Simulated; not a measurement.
Run report: WHCl₄F, geometry relaxation (part 2 of 2)

WHCl₄F; RHF/def2-SVP. It belongs to a series of runs on one base structure; here: start relaxed.

Geometry of the input (Å):
```
W  0.0000  0.0000  0.0000
F  0.0000  0.0000  1.8500
H  1.7200  0.0000  0.0000
Cl 0.0000  2.3900  0.0000
Cl -2.3900  0.0000  0.0000
Cl 0.0000  -2.3900  0.0000
Cl 0.0000  0.0000  -2.3900
```

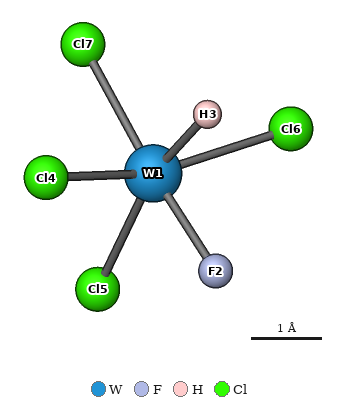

Figure 1. The geometry at step 6 of the log (ball-and-stick view, seen at a tilt; atoms are numbered from 1 in the order of the input).

**Trajectory as extended XYZ (Å, eV, eV/Å), 11 frames, from step=1 to step=11**
```
7
Properties=species:S:1:pos:R:3:forces:R:3 step=1 energy=-54526.33914
W     0.0000    0.0000    0.0000   -2.4989   0.0000  -1.0949
F     0.0000    0.0000    1.8500    0.5002   0.0000  -1.1341
H     1.7200    0.0000    0.0000   -0.2744   0.0000  -0.0427
Cl    0.0000    2.3900    0.0000    0.5752  -1.9568   0.0892
Cl   -2.3900    0.0000    0.0000    0.6462   0.0000   0.0586
Cl    0.0000   -2.3900    0.0000    0.5752   1.9568   0.0892
Cl    0.0000    0.0000   -2.3900    0.4765   0.0000   2.0346
7
Properties=species:S:1:pos:R:3:forces:R:3 step=2 energy=-54526.99731
W    -0.1642    0.0000   -0.0470    1.0556   0.0000   0.4998
F     0.0762    0.0000    1.7783   -0.0904   0.0000   0.2172
H     1.5746    0.0000   -0.0310   -0.7035   0.0000  -0.0173
Cl    0.1110    2.2340    0.0093    0.2504   0.7781   0.0960
Cl   -2.4625    0.0000    0.0035   -0.9088   0.0000   0.1460
Cl    0.1110   -2.2340    0.0093    0.2504  -0.7781   0.0960
Cl    0.0840    0.0000   -2.2623    0.1463   0.0000  -1.0376
7
Properties=species:S:1:pos:R:3:forces:R:3 step=3 energy=-54527.10372
W    -0.1659    0.0000   -0.0545   -0.2821   0.0000   0.0135
F     0.0355    0.0000    1.7771    0.0017   0.0000  -0.0526
H     1.5047    0.0000   -0.0497    0.2977   0.0000   0.1133
Cl    0.1773    2.2555    0.0265    0.1145   0.0204  -0.0126
Cl   -2.5041    0.0000    0.0398   -0.1877   0.0000   0.0075
Cl    0.1773   -2.2555    0.0265    0.1145  -0.0204  -0.0126
Cl    0.1051    0.0000   -2.3059   -0.0586   0.0000  -0.0564
7
Properties=species:S:1:pos:R:3:forces:R:3 step=4 energy=-54527.11924
W    -0.1783    0.0000   -0.0625    0.0557   0.0000  -0.0985
F     0.0177    0.0000    1.7692   -0.1642   0.0000  -0.0102
H     1.5021    0.0000    0.0073    0.0101   0.0000  -0.0313
Cl    0.2285    2.2507    0.0136    0.0160  -0.0787  -0.0392
Cl   -2.5292    0.0000    0.0421    0.0751   0.0000   0.0908
Cl    0.2285   -2.2507    0.0136    0.0160   0.0787  -0.0392
Cl    0.0606    0.0000   -2.3233   -0.0089   0.0000   0.1277
7
Properties=species:S:1:pos:R:3:forces:R:3 step=5 energy=-54527.13251
W    -0.1841    0.0000   -0.0744    0.2214   0.0000  -0.1792
F    -0.0625    0.0000    1.7646   -0.0269   0.0000  -0.0026
H     1.5029    0.0000    0.0412   -0.2129   0.0000   0.0926
Cl    0.2851    2.2403   -0.0156   -0.0495  -0.0742  -0.0197
Cl   -2.5372    0.0000    0.0940    0.1845   0.0000   0.0246
Cl    0.2851   -2.2403   -0.0156   -0.0495   0.0742  -0.0197
Cl    0.0407    0.0000   -2.3342   -0.0672   0.0000   0.1039
7
Properties=species:S:1:pos:R:3:forces:R:3 step=6 energy=-54527.14702
W    -0.1777    0.0000   -0.1032    0.1788   0.0000  -0.0759
F    -0.1413    0.0000    1.7443    0.1202   0.0000   0.1169
H     1.4970    0.0000    0.1463   -0.3637   0.0000   0.1028
Cl    0.3365    2.2305   -0.0656   -0.0704  -0.0548  -0.0278
Cl   -2.5233    0.0000    0.1650    0.2609   0.0000  -0.0750
Cl    0.3365   -2.2305   -0.0656   -0.0704   0.0548  -0.0278
Cl    0.0023    0.0000   -2.3610   -0.0555   0.0000  -0.0132
7
Properties=species:S:1:pos:R:3:forces:R:3 step=7 energy=-54527.16165
W    -0.1677    0.0000   -0.1200    0.0588   0.0000   0.1238
F    -0.1592    0.0000    1.7361    0.0976   0.0000   0.1659
H     1.4798    0.0000    0.2438   -0.3426   0.0000  -0.0099
Cl    0.3497    2.2281   -0.1118   -0.0341  -0.0440  -0.0050
Cl   -2.5005    0.0000    0.2009    0.2784   0.0000  -0.1043
Cl    0.3497   -2.2281   -0.1118   -0.0341   0.0440  -0.0050
Cl   -0.0217    0.0000   -2.3773   -0.0239   0.0000  -0.1654
7
Properties=species:S:1:pos:R:3:forces:R:3 step=8 energy=-54527.14581 accepted=F
W    -0.1754    0.0000   -0.1406    0.2824   0.0000   1.0216
F    -0.1753    0.0000    1.7685    0.1077   0.0000  -1.0344
H     1.4512    0.0000    0.2806   -0.3494   0.0000   0.0628
Cl    0.3724    2.2166   -0.1279   -0.0609  -0.0150  -0.0395
Cl   -2.4792    0.0000    0.2180    0.1354   0.0000  -0.0678
Cl    0.3724   -2.2166   -0.1279   -0.0609   0.0150  -0.0395
Cl   -0.0360    0.0000   -2.4107   -0.0542   0.0000   0.0969
7
Properties=species:S:1:pos:R:3:forces:R:3 step=9 energy=-54527.17125
W    -0.1668    0.0000   -0.1201    0.0505   0.0000   0.1071
F    -0.1473    0.0000    1.7455    0.0103   0.0000  -0.0441
H     1.4642    0.0000    0.2603   -0.1254   0.0000   0.0183
Cl    0.3464    2.2261   -0.1174   -0.0094  -0.0022  -0.0064
Cl   -2.4840    0.0000    0.1936    0.0867   0.0000   0.0027
Cl    0.3464   -2.2261   -0.1174   -0.0094   0.0022  -0.0064
Cl   -0.0290    0.0000   -2.3844   -0.0034   0.0000  -0.0712
7
Properties=species:S:1:pos:R:3:forces:R:3 step=10 energy=-54527.17405
W    -0.1646    0.0000   -0.1278    0.0171   0.0000   0.0447
F    -0.1522    0.0000    1.7423   -0.0195   0.0000   0.0042
H     1.4444    0.0000    0.3016   -0.0054   0.0000  -0.0074
Cl    0.3543    2.2239   -0.1339    0.0038   0.0002  -0.0106
Cl   -2.4686    0.0000    0.2106    0.0063   0.0000  -0.0009
Cl    0.3543   -2.2239   -0.1339    0.0038  -0.0002  -0.0106
Cl   -0.0375    0.0000   -2.3988   -0.0059   0.0000  -0.0194
7
Properties=species:S:1:pos:R:3:forces:R:3 step=11 energy=-54527.17445
W    -0.1609    0.0000   -0.1252   -0.0094   0.0000  -0.0147
F    -0.1641    0.0000    1.7457   -0.0018   0.0000  -0.0052
H     1.4433    0.0000    0.3184    0.0034   0.0000   0.0035
Cl    0.3676    2.2219   -0.1430    0.0035  -0.0163   0.0073
Cl   -2.4652    0.0000    0.2069    0.0019   0.0000   0.0052
Cl    0.3676   -2.2219   -0.1430    0.0035   0.0163   0.0073
Cl   -0.0583    0.0000   -2.3998   -0.0011   0.0000  -0.0035
```

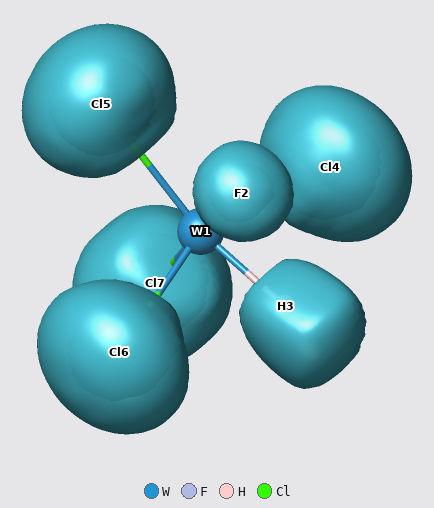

Figure 2. Isosurface of the electron localisation function at 0.8 (cyan), seen at an oblique angle. Only the valence region is drawn (cores and ρ < 0.01 e/Å³ removed). Values along some short contacts: W–F (1.87 Å): the ELF peaks at about 0.85 in the valence shell of F, 0.5 Å from its nucleus, and drops to about 0.25 between the two atoms. W–Cl (2.28 Å): the ELF peaks at about 0.90 in the valence shell of Cl, 0.8 Å from its nucleus, and is about 0.40 at the midpoint.

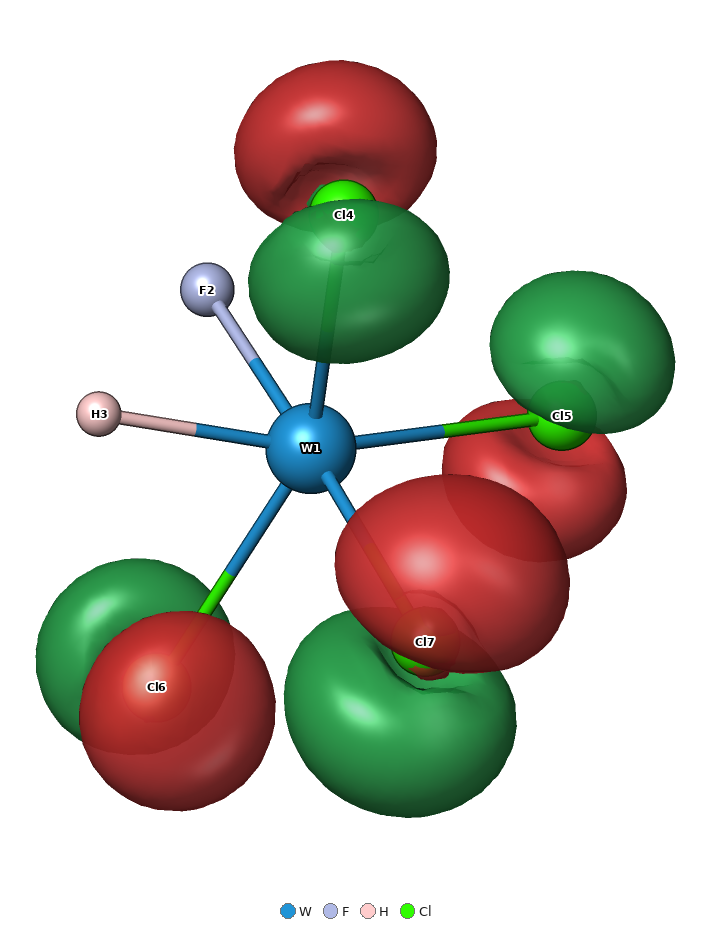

Figure 3. The HOMO−1 at ±0.15 Å⁻³ᐟ² (green and red are the two phases), seen at an oblique angle. Its energy is −12.88 eV.

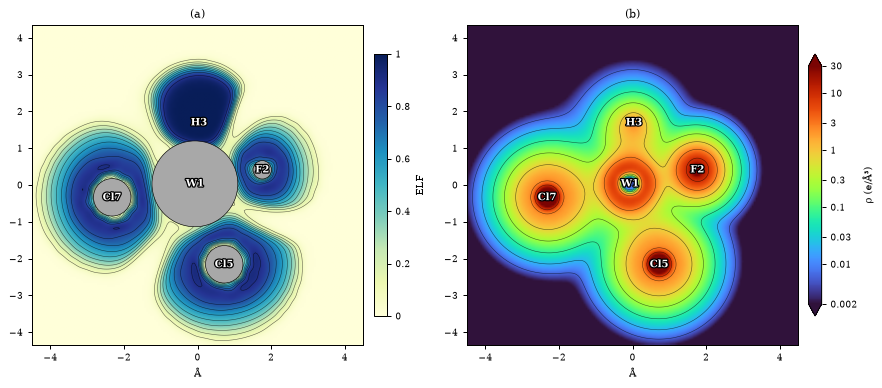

Figure 4. (a) electron localisation function; (b) total electron density on the plane of atoms F2, W1 and H3. Grey discs, where drawn, cover atomic cores. Atoms in the plane: W, F, H and Cl. W–F (1.87 Å): ρ at the midpoint is about 1.1 e/Å³; the ELF peaks at about 0.85 in the valence shell of F, 0.5 Å from its nucleus, and drops to about 0.25 between the two atoms. W–Cl (2.28 Å): ρ is about 0.72 e/Å³ halfway; the ELF peaks at about 0.90 in the valence shell of Cl, 0.8 Å from its nucleus, and is about 0.40 at the midpoint. W–H (1.66 Å): ρ is about 1.8 e/Å³ halfway, with its minimum of 1.2 e/Å³ about 1.1 Å from W; the ELF climbs to about 1 towards the hydrogen, as it does in any bond to H. W–Cl (2.33 Å): ρ is about 0.66 e/Å³ halfway; the ELF peaks at about 0.85 in the valence shell of Cl, 0.8 Å from its nucleus, and is about 0.35 at the midpoint.

**Results in brief**

```csv
quantity,value
outcome,converged
total energy,−54527.1744 eV
mean-field energy,−54527.1744 eV
largest force (length of the vector) at the end,0.018 eV/Å
wall time,15 s (CPU time 55 s)
peak memory,0.43 GiB
```

Hardware: 4 threads of Arm Neoverse V2. The host was shared, and the program was a development build.
